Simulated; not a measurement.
# Cd2S: structure types compared

Aim: relax 2 candidate structures of Cd2S by the same steps and rank them by energy.

Program: an electronic-structure code. Level of theory: DFT PBE, scalar-relativistic, plane waves, PAW. These are calculated values, not measurements.

1 further run of the same task is left out (it didn't finish).

## 1. The starting structure

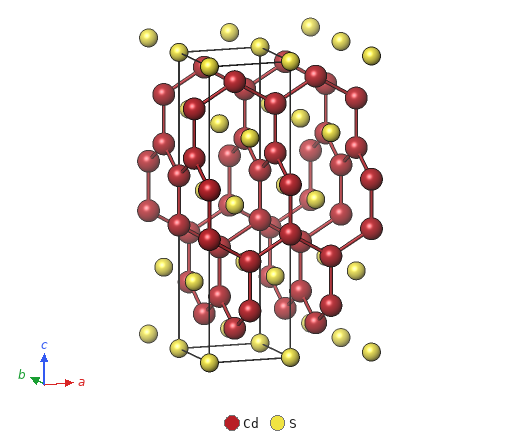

Start, viewed slightly off an axis; cadmium red, sulfur yellow. 2×2×1 cells are drawn. Atoms on the faces are drawn again on the opposite ones. The cell drawn here is the conventional one.

Coordinates:

```cif
data_structure
_symmetry_space_group_name_H-M 'I4_1/amd:1'
_symmetry_Int_Tables_number 141
_cell_length_a 4.5065
_cell_length_b 4.5065
_cell_length_c 15.6689
_cell_angle_alpha 90.000
_cell_angle_beta 90.000
_cell_angle_gamma 90.000
_cell_volume 318.21
loop_
_atom_site_label
_atom_site_type_symbol
_atom_site_symmetry_multiplicity
_atom_site_Wyckoff_symbol
_atom_site_fract_x
_atom_site_fract_y
_atom_site_fract_z
_atom_site_occupancy
Cd1 Cd 8 e 0.00000 0.00000 0.41650 1
S1 S 4 a 0.00000 0.00000 0.00000 1
```

This is candidate A: ThSi2 type (I4_1/amd, No. 141).

## 2. Quick check of gap, pressure and forces (candidate A)

The input, input.yaml:

```yaml
crystal:
  lattice:
    - [-2.2532353088, 2.2532353088, 7.8344434659]
    - [2.2532353088, -2.2532353088, 7.8344434659]
    - [2.2532353088, 2.2532353088, -7.8344434659]
  atoms:
    - { symbol: Cd, position: [0.4165, 0.4165, 0.0] }
    - { symbol: Cd, position: [0.1665, 0.6665, 0.5] }
    - { symbol: Cd, position: [0.3335, 0.8335, 0.5] }
    - { symbol: Cd, position: [0.5835, 0.5835, 0.0] }
    - { symbol: S, position: [0.0, 0.0, 0.0] }
    - { symbol: S, position: [0.75, 0.25, 0.5] }
basis:
  ecutwfc: 420
kpoints:
  mp_grid: { grid: [6, 6, 6] }
hamiltonian:
  xc: pbe
scf:
  occupations: { method: gaussian, width: 0.1 }
  lower_state_search: "off"
output:
  forces: true
  stress: true
  eigenvalues: true
```

The run is started by

```
$ dft run input.yaml --threads 1 --pin off --max-ram 2560MiB --backend cpu --events-out ev --progress --plain --runs-dir out
```

What it wrote, cut to the lines that bear on the results:

```text
Warning: RAYON_NUM_THREADS=1 ignored (pool sized by the plan → 1); use --threads N
[...]
Pseudopotentials: kind: paw
Pseudopotential: Cd, paw, valence charge 20, recommended cutoff 420 eV (normal), Cd.paw
Pseudopotential: S, paw, valence charge 6, recommended cutoff 420 eV (normal), S.paw
Functional definition: PBE
[...]
Crystal: 6 atoms, lattice volume = 159.104 Å³
Basis set: ecut = 420 eV, 3123 PW (Γ), FFT grids on a1+a3, a2+a3, a3, exchange–correlation on 64×64×120 points (8 copies of the dense FFT grid, shifted against one another)
Bands: 56, of which v1, the nominal top of the filled ones, is band 46 counted from 1 (45 counted from 0)
Symmetry: 16 space group operations
[...]
SCF converged after 7 iterations
Free energy (F): -34819.236082 eV
[...]
E sigma→0 (E₀):  -34819.224097 eV
Entropy (-TS):   -0.023970 eV (-3.995 meV/atom)
Fermi energy:    7.827398 eV
[...]
--- Forces (eV/Å), atoms counted from 1 ---
  atom   1  Cd     0.00000000    -0.00000000     0.08427540
  atom   2  Cd     0.00000000    -0.00000000     0.08427540
  atom   3  Cd     0.00000000     0.00000000    -0.08427540
  atom   4  Cd     0.00000000    -0.00000000    -0.08427540
  atom   5  S     -0.00000000    -0.00000000     0.00000000
  atom   6  S      0.00000000     0.00000000     0.00000000
[...]
--- Stress (GPa, compression-positive) ---
       -1.814536       0.000000       0.000000
        0.000000      -1.814536      -0.000000
        0.000000       0.000000       5.578551
  P = ⅓ Tr σ = 0.6498 GPa (6.498 kbar)
--- Band table (eV; the first three rows and the last of 30) ---
[...]
```

Wall time 4.4 s (1 thread of AMD EPYC 9B45 (Zen 5), shared host); peak memory 0.54 GiB.

From the probe: pressure 0.6 GPa, largest force 0.08 eV/Å, gap on this mesh none (metal). The gap decides the next run's mesh: 12×12×12 points.

## 3. Full relaxation (candidate A)

Changes to input.yaml since step 2:

```diff
@@ -15,3 +15,3 @@
 kpoints:
-  mp_grid: { grid: [6, 6, 6] }
+  mp_grid: { grid: [12, 12, 12] }
 hamiltonian:
@@ -20,3 +20,2 @@
   occupations: { method: gaussian, width: 0.1 }
-  lower_state_search: "off"
 output:
@@ -25 +24,6 @@
   eigenvalues: true
+relax:
+  adjacent_minimum: "off"
+  f_tol: 0.01
+  max_steps: 80
+  cell: { stress_tol: 0.05 }
```

The run is started by

```
$ dft run input.yaml --threads 1 --pin off --max-ram 2560MiB --backend cpu --events-out ev --progress --plain --runs-dir out
```

What it wrote:

```text
Warning: RAYON_NUM_THREADS=1 ignored (pool sized by the plan → 1); use --threads N
basis.fft_grid_basis auto: the FFT boxes are laid along the combinations [[1, 0, 1], [0, 1, 1], [0, 0, 1]] of the cell's own vectors, 4.506, 4.506 and 8.458 Å long. The dense box has 32×32×60 points. Along the cell's own vectors, as sized, it would have 60×60×60, 3.52 times as many. Of the 16 symmetry operations that the crystal satisfies within crystal.symmetry.tolerance (time reversal apart; of a slab, those that keep its plane) the dense box along the cell's own vectors carries 16, and the one as laid loses 12 of those. basis.fft_grid_basis: typed keeps the cell's own vectors: state it where this run's energies or levels are differenced outside the engine with another run's, or held beside a run that keeps those vectors.
Engine: dft, x86_64-unknown-linux-gnu
[... 4 set-up lines as earlier in the session ...]
  parameter kappa = 0.804
  parameter beta = 0.06672455060314922
  exchange = pbe_x(kappa = kappa, mu = beta*pi^2/3)
  correlation = pbe_c(beta = beta)
Crystal: 6 atoms, lattice volume = 159.104 Å³
Basis set: ecut = 420 eV, 3123 PW (Γ), FFT grids on a1+a3, a2+a3, a3, exchange–correlation on 64×64×120 points (8 copies of the dense FFT grid, shifted against one another)
Bands: 56, of which v1, the nominal top of the filled ones, is band 46 counted from 1 (45 counted from 0)
[... 1 set-up line as earlier in the session ...]
Space group: I41/amd (ITA 141), of the structure as read, at distance tolerance 5.4e-5 Å
k-points: 163 of 1728
Non-local potential: Cd, projectors of the file, l = 0: 3, l = 1: 2, l = 2: 2, l = 3: 1
Non-local potential: S, projectors of the file, l = 0: 2, l = 1: 2, l = 2: 2
PAW form: soft (Blöchl's): semilocal exchange-correlation on the pseudo side does not see the compensation charge
PAW one-centre angular grid: Cd, 590 points (default); XC on 64 Gauss nodes
PAW one-centre angular grid: S, 110 points (default); XC on 64 Gauss nodes
Initial density: superposition of atomic densities (neutral atoms: chi_scale 0, normalization atom), corrected by the library's trained network
Initial wavefunctions: pseudopotential atomic-orbital guess
Functional: x = pbe(κ = 0.804, μ = 0.2195149727645171), c = pbe(β = 0.06672455060314922)
SCF iter   1: F=—  HF=-34819.242296 eV  |F-HF|=—  |Δ(HF+E_count)|=         —  Δρ=1.25e-3  dr2=2.10e-3  ethr=1.77e-3  ⟨swp⟩=6.7  Hψ=33665  notcnv=0  defer=211
preconditioner: auto → LDOS  [metal: Δε(μ)=0.005 eV  Ē_g=11.164 eV  σ=0.100 eV  W_gap=0.03  n_scr=42 (ndim 8)  ℏωp=22.8 eV  f_vac=0.050  D(μ)=4.93/eV (n_scr^D=32)  β→1.0]
SCF iter   2: F=—  HF=-34819.246465 eV  |F-HF|=—  |Δ(HF+E_count)|=   4.17e-3  Δρ=8.30e-4  dr2=1.48e-3  ethr=2.29e-6  ⟨swp⟩=3.3  Hψ=22134  notcnv=0  defer=256
SCF iter   3: F=—  HF=-34819.246252 eV  |F-HF|=—  |Δ(HF+E_count)|=   2.13e-4  Δρ=4.21e-4  dr2=4.79e-4  ethr=1.60e-6  ⟨swp⟩=2.1  Hψ=12756  notcnv=0  defer=256
SCF iter   4: F=—  HF=-34819.246200 eV  |F-HF|=—  |Δ(HF+E_count)|=   5.22e-5  Δρ=2.64e-4  dr2=1.08e-4  ethr=5.20e-7  ⟨swp⟩=2.2  Hψ=14413  notcnv=0  defer=256
SCF iter   5: F=—  HF=-34819.246173 eV  |F-HF|=—  |Δ(HF+E_count)|=   2.65e-5  Δρ=5.52e-5  dr2=4.28e-6  ethr=1.17e-7  ⟨swp⟩=2.1  Hψ=14982  notcnv=0  defer=256
SCF iter   6: F=—  HF=-34819.246286 eV  |F-HF|=—  |Δ(HF+E_count)|=   1.13e-4  Δρ=1.91e-5  dr2=8.74e-7  ethr=4.66e-9  ⟨swp⟩=2.0  Hψ=15470  notcnv=0  defer=256
SCF iter   7: F=—  HF=-34819.246286 eV  |F-HF|=—  |Δ(HF+E_count)|=   2.13e-7  Δρ=5.99e-6  dr2=1.18e-7  ethr=9.50e-10  ⟨swp⟩=2.1  Hψ=12970  notcnv=0  defer=256
SCF iter   8: F=-34819.246286 eV  HF=-34819.246286 eV  |F-HF|=6.40e-10  |Δ(HF+E_count)|=   1.79e-8  Δρ=1.06e-6  dr2=1.60e-9  ethr=1.09e-10  ⟨swp⟩=9.4  Hψ=32095  notcnv=0
SCF 1 converged in 8 iterations: F = -34819.246286 eV  dr2 = 1.60e-9
relax step   1: F+E_penalty+E_count = -34819.24628583 eV  Δ(F+E_penalty+E_count) = +0.000e0 eV  max|allowed force component| = 9.292e-2 eV/Å  Δτ_max = 0.0000 Å  P = +0.633 GPa  Ω = 159.104 Å³  (8 SCF iters, dr2 threshold 1.00e-7 eV, accepted)
[... from here on, the SCF cycles and remarks between the steps are left out ...]
relax step   2: F+E_penalty+E_count = -34819.62587024 eV  Δ(F+E_penalty+E_count) = -3.796e-1 eV  max|allowed force component| = 4.485e-1 eV/Å  Δτ_max = 0.0307 Å  P = -0.503 GPa  Ω = 159.597 Å³  energy of the carried Pulay correction = -1.178e-4 eV  (6 SCF iters, dr2 threshold 6.00e-7 eV, accepted)
relax step   3: F+E_penalty+E_count = -34820.20391778 eV  Δ(F+E_penalty+E_count) = -5.780e-1 eV  max|allowed force component| = 3.862e-1 eV/Å  Δτ_max = 0.0545 Å  P = -1.027 GPa  Ω = 155.732 Å³  energy of the carried Pulay correction = +8.151e-4 eV  (6 SCF iters, dr2 threshold 6.00e-7 eV, accepted)
relax step   4: F+E_penalty+E_count = -34820.86545239 eV  Δ(F+E_penalty+E_count) = -6.615e-1 eV  max|allowed force component| = 2.197e-1 eV/Å  Δτ_max = 0.0732 Å  P = -1.031 GPa  Ω = 149.575 Å³  energy of the carried Pulay correction = +2.349e-3 eV  (6 SCF iters, dr2 threshold 6.00e-7 eV, accepted)
relax step   5: F+E_penalty+E_count = -34821.52190658 eV  Δ(F+E_penalty+E_count) = -6.565e-1 eV  max|allowed force component| = 1.731e-1 eV/Å  Δτ_max = 0.0273 Å  P = -0.022 GPa  Ω = 140.092 Å³  energy of the carried Pulay correction = +4.836e-3 eV  (6 SCF iters, dr2 threshold 6.00e-7 eV, accepted)
relax step   6: F+E_penalty+E_count = -34821.89392535 eV  Δ(F+E_penalty+E_count) = -3.720e-1 eV  max|allowed force component| = 4.473e-2 eV/Å  Δτ_max = 0.0091 Å  P = -0.081 GPa  Ω = 134.968 Å³  energy of the carried Pulay correction = +6.246e-3 eV  (6 SCF iters, dr2 threshold 6.00e-7 eV, accepted)
relax step   7: F+E_penalty+E_count = -34821.97235149 eV  Δ(F+E_penalty+E_count) = -7.843e-2 eV  max|allowed force component| = 2.444e-1 eV/Å  Δτ_max = 0.0165 Å  P = +0.518 GPa  Ω = 128.184 Å³  energy of the carried Pulay correction = +8.192e-3 eV  (6 SCF iters, dr2 threshold 6.00e-7 eV, accepted)
relax step   8: F+E_penalty+E_count = -34821.99370812 eV  Δ(F+E_penalty+E_count) = -2.136e-2 eV  max|allowed force component| = 1.998e-2 eV/Å  Δτ_max = 0.0137 Å  P = -0.530 GPa  Ω = 131.102 Å³  energy of the carried Pulay correction = +7.344e-3 eV  (5 SCF iters, dr2 threshold 6.00e-7 eV, accepted)
relax step   9: F+E_penalty+E_count = -34821.99310497 eV  Δ(F+E_penalty+E_count) = +6.032e-4 eV  max|allowed force component| = 6.320e-3 eV/Å  Δτ_max = 0.0004 Å  P = +0.550 GPa  Ω = 130.067 Å³  energy of the carried Pulay correction = +7.643e-3 eV  (4 SCF iters, dr2 threshold 6.00e-7 eV, rejected (line search))
relax step  10: F+E_penalty+E_count = -34821.99566243 eV  Δ(F+E_penalty+E_count) = -1.954e-3 eV  max|allowed force component| = 4.179e-4 eV/Å  Δτ_max = 0.0007 Å  P = -0.006 GPa  Ω = 130.512 Å³  energy of the carried Pulay correction = +7.514e-3 eV  (7 SCF iters, accepted)
relax step  11: F+E_penalty+E_count = -34822.21614333 eV  Δ(F+E_penalty+E_count) = -2.205e-1 eV  max|allowed force component| = 9.199e-3 eV/Å  Δτ_max = 0.0000 Å  P = +2.419 GPa  Ω = 130.512 Å³  stress off target by 6.99e0 GPa  SCF on the basis re-selected at this cell (its energy is not comparable with the rows above)  (8 SCF iters)
relax step  12: F+E_penalty+E_count = -34822.31386792 eV  Δ(F+E_penalty+E_count) = -9.772e-2 eV  max|allowed force component| = 8.070e-3 eV/Å  Δτ_max = 0.0022 Å  P = +1.973 GPa  Ω = 130.842 Å³  energy of the carried Pulay correction = -1.188e-4 eV  (5 SCF iters, dr2 threshold 6.00e-7 eV, accepted)
relax step  13: F+E_penalty+E_count = -34822.42300254 eV  Δ(F+E_penalty+E_count) = -1.091e-1 eV  max|allowed force component| = 2.720e-2 eV/Å  Δτ_max = 0.0014 Å  P = +1.031 GPa  Ω = 132.181 Å³  energy of the carried Pulay correction = -5.397e-4 eV  (6 SCF iters, dr2 threshold 6.00e-7 eV, accepted)
relax step  14: F+E_penalty+E_count = -34822.49528013 eV  Δ(F+E_penalty+E_count) = -7.228e-2 eV  max|allowed force component| = 1.050e-1 eV/Å  Δτ_max = 0.0099 Å  P = +0.810 GPa  Ω = 131.594 Å³  energy of the carried Pulay correction = -4.167e-4 eV  (6 SCF iters, dr2 threshold 6.00e-7 eV, accepted)
relax step  15: F+E_penalty+E_count = -34822.50362899 eV  Δ(F+E_penalty+E_count) = -8.349e-3 eV  max|allowed force component| = 2.522e-2 eV/Å  Δτ_max = 0.0111 Å  P = +0.270 GPa  Ω = 132.983 Å³  energy of the carried Pulay correction = -8.262e-4 eV  (5 SCF iters, dr2 threshold 6.00e-7 eV, accepted)
relax step  16: F+E_penalty+E_count = -34822.50413133 eV  Δ(F+E_penalty+E_count) = -5.023e-4 eV  max|allowed force component| = 2.013e-3 eV/Å  Δτ_max = 0.0013 Å  P = +0.029 GPa  Ω = 133.503 Å³  energy of the carried Pulay correction = -9.779e-4 eV  (4 SCF iters, dr2 threshold 3.49e-7 eV, accepted)
relax step  17: F+E_penalty+E_count = -34822.50525468 eV  Δ(F+E_penalty+E_count) = -1.123e-3 eV  max|allowed force component| = 1.791e-3 eV/Å  Δτ_max = 0.0000 Å  P = +0.046 GPa  Ω = 133.503 Å³  stress off target by 6.03e-2 GPa  SCF on the basis re-selected at this cell (its energy is not comparable with the rows above)  (6 SCF iters)
relax step  18: F+E_penalty+E_count = -34822.50524094 eV  Δ(F+E_penalty+E_count) = +1.374e-5 eV  max|allowed force component| = 3.877e-4 eV/Å  Δτ_max = 0.0001 Å  P = +0.000 GPa  Ω = 133.611 Å³  energy of the carried Pulay correction = -3.103e-5 eV  (4 SCF iters, dr2 threshold 9.10e-9 eV, accepted)
relax step  19: F+E_penalty+E_count = -34822.50527262 eV  Δ(F+E_penalty+E_count) = -3.168e-5 eV  max|allowed force component| = 3.728e-4 eV/Å  Δτ_max = 0.0000 Å  P = -0.000 GPa  Ω = 133.611 Å³  stress off target by 2.95e-3 GPa  SCF on the basis re-selected at this cell (its energy is not comparable with the rows above)  (5 SCF iters)
basis re-selected at this cell: Δ(F+E_penalty+E_count) = -3.168e-5 eV, ΔP = -0.000 GPa vs the last step (what re-selecting the basis moved, of the pressure what is left beyond the Pulay correction that the steps carried, after the strain that the cell walked since its last selection, with what the two solves' SCF thresholds leave and, on support functions, any second-order correction that the steps lacked; it is no measure of the basis error at this ecutwfc). This SCF's stress stands 2.95e-3 GPa from its target on what of the cell is left free (relax.cell.stress_tol is 5.00e-2 GPa) and its largest allowed force component is 3.73e-4 eV/Å (relax.f_tol is 1.00e-2 eV/Å): within both
SCF converged after 5 iterations
Free energy (F): -34822.505273 eV
Harris-Foulkes:  -34822.505273 eV  (|F-HF|=1.46e-11)
Internal energy: -34822.496657 eV  (E = F + TS)
E sigma→0 (E₀):  -34822.500965 eV
Entropy (-TS):   -0.008616 eV (-1.436 meV/atom)
Fermi energy:    10.647891 eV
--- Per-component energies (eV) ---
  E_band       = -1785.116704
  E_kinetic    = 2230.705461
  E_local      = -13826.977501  (includes V_loc(G=0)·N_el)
  E_nonlocal   = 190.141255
  E_hartree    = 6425.849063
  E_xc         = -899.775037
  E_vxc        = -1059.527109  (∫ρ·V_xc dr)
  E_paw        = -17533.596924  (= ΣΔE_a)
  E_vpaw       = -2171.157072  (= ΣTr[D̂ρ^β])
  E_aug_tail   = 0.000055  (compensation charges beyond the density's cutoff)
  E_ewald      = -11408.843029
  E_smearing   = -0.008616  (= −TS)
  E_closure    = 0.000000  (closes the sum)
  Σ components = -34822.505273   (vs F -34822.505273, Δ=0.00e0)
--- Forces (eV/Å), atoms counted from 1 ---
  atom   1  Cd     0.00000000    -0.00000000     0.00037277
  atom   2  Cd     0.00000000     0.00000000     0.00037277
  atom   3  Cd     0.00000000    -0.00000000    -0.00037277
  atom   4  Cd     0.00000000     0.00000000    -0.00037277
  atom   5  S      0.00000000     0.00000000     0.00000000
  atom   6  S      0.00000000    -0.00000000     0.00000000
  max |Σ_I F_I| component: 3.25e-18 eV/Å
--- Stress (GPa, compression-positive) ---
        0.001446       0.000000       0.000000
        0.000000       0.001446       0.000000
        0.000000       0.000000      -0.002952
  P = ⅓ Tr σ = -0.0000 GPa (-0.000 kbar)
--- Band table (eV; the first three rows and the last of 163) ---
  k-point 0: bands = ["-91.7186", "-91.7181", "-91.7164", "-91.7159", "-52.8078", "-52.7980", "-52.7842", "-52.7749", "-52.7749", "-52.7743", "-52.7722", "-52.7722", "-52.7712", "-52.7712", "-52.7604", "-52.7604", "-2.3423", "-2.2769", "1.8405", "1.8764", "1.9343", "1.9606", "2.0222", "2.0222", "2.2531", "2.2638", "2.2638", "2.2901", "2.2924", "2.4708", "2.5037", "2.5325", "2.5986", "2.5986", "2.6241", "2.6536", "2.7952", "2.7952", "4.3720", "6.1140", "6.7108", "9.6522", "9.6522", "9.6665", "9.6665", "10.2405", "10.2826", "12.7132", "15.1140", "16.6351", "17.2394", "17.2433", "17.6821", "17.6821", "17.7061", "17.7061"]
[... 3 lines left out ...]
--- Relaxed structure (16 steps of the walk, 15 accepted, 3 SCFs on fresh bases) ---
  F+E_penalty+E_count = -34822.50527262 eV   max|allowed force component| = 3.728e-4 eV/Å   (the final SCF, on the basis selected at the relaxed cell)
  cell:  # Å, volume = 133.6114 Å³
    - [-1.7396314796836352, 1.7396314796836352, 11.037458005970333]
    - [1.7396314796836352, -1.7396314796836352, 11.037458005970333]
    - [1.7396314796836352, 1.7396314796836352, -11.037458005970333]
  atoms:
    - { symbol: Cd, position: [0.42937748894628436, 0.42937748894628436, 3.4393216054891386e-35] }
    - { symbol: Cd, position: [0.1793774889462843, 0.6793774889462842, 0.5] }
    - { symbol: Cd, position: [0.32062251105371564, 0.8206225110537156, 0.5] }
    - { symbol: Cd, position: [0.5706225110537158, 0.5706225110537158, -1.2995209872157397e-34] }
    - { symbol: S, position: [-3.4597293898557555e-19, -3.4597293898557535e-19, 9.692337780783231e-35] }
    - { symbol: S, position: [0.75, 0.25, 0.5] }
```

Run time: 6.4 min. Hardware: 1 thread of AMD EPYC 9B45 (Zen 5), shared host; peak memory 1.1 GiB.

Step by step:

```
step  energy from step 1 (eV/cell)  largest force component (eV/Å)  pressure (GPa)  volume (Å³)
   1                        0.0000                          0.0929            0.63       159.10
   2                       -0.3796                          0.4485           -0.50       159.60
   3                       -0.9576                          0.3862           -1.03       155.73
   4                       -1.6192                          0.2197           -1.03       149.58
   5                       -2.2756                          0.1731           -0.02       140.09
   6                       -2.6476                          0.0447           -0.08       134.97
   7                       -2.7261                          0.2444            0.52       128.18
   8                       -2.7474                          0.0200           -0.53       131.10
   9                       -2.7468                          0.0063            0.55       130.07
  10                       -2.7494                          0.0004           -0.01       130.51
  11                       -2.9699                          0.0092            2.42       130.51
  12                       -3.0676                          0.0081            1.97       130.84
  13                       -3.1767                          0.0272            1.03       132.18
  14                       -3.2490                          0.1050            0.81       131.59
  15                       -3.2573                          0.0252            0.27       132.98
  16                       -3.2578                          0.0020            0.03       133.50
  17                       -3.2590                          0.0018            0.05       133.50
  18                       -3.2590                          0.0004            0.00       133.61
  19                       -3.2590                          0.0004            0.00       133.61
```

Step 1 is the start. Steps 11, 17, 19 each repeat the geometry before them on a plane-wave basis chosen anew, so the energy can jump there without any move. Step 9 was tried and not accepted.

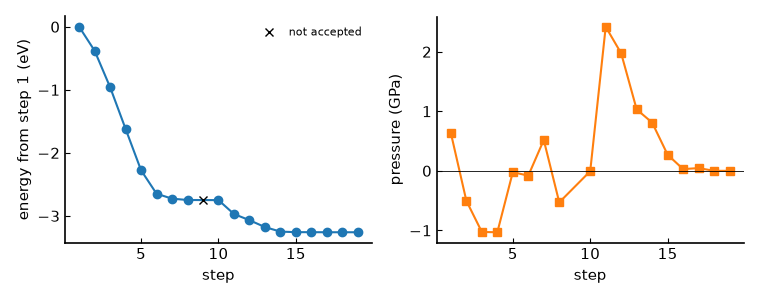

Energy and pressure along the relaxation.

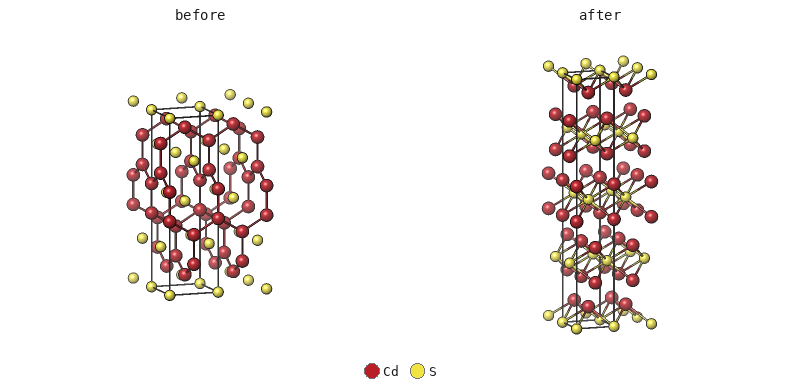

The structure before (left) and after (right) the relaxation, drawn at the same scale.

Lengths and angles in the start's conventional setting:

|  | before | after | change |
| --- | --- | --- | --- |
| a (Å) | 4.506 | 3.479 | -22.8 % |
| b (Å) | 4.506 | 3.479 | -22.8 % |
| c (Å) | 15.669 | 22.075 | +40.9 % |
| volume (Å³/atom) | 26.52 | 22.27 | -16.0 % |
| shortest distance (Å) | 2.602 | 2.913 | +12.0 % |
| space group (0.01 Å) | I4_1/amd | I4_1/amd | same |

Forces and stress were held to the start's 16 operations: a distortion of lower symmetry was not tested.

(Continued in part 2 of 3.)
